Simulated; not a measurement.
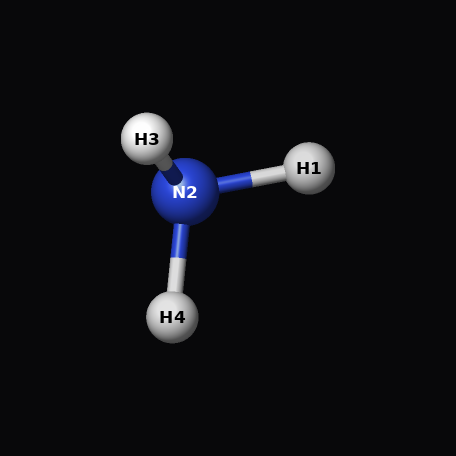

Numbered structure. Computed geometry: PBE0-D4/def2-TZVP optimisation.

What are the angles H1–N2–H3?

```json
{"angle": "H1–N2–H3", "degrees": "107.1"}
```

Cost: the PBE0-D4/def2-TZVP relaxation behind this (4 atoms in its input) took 2 s on 4 threads (processor not recorded). The program was a development build.
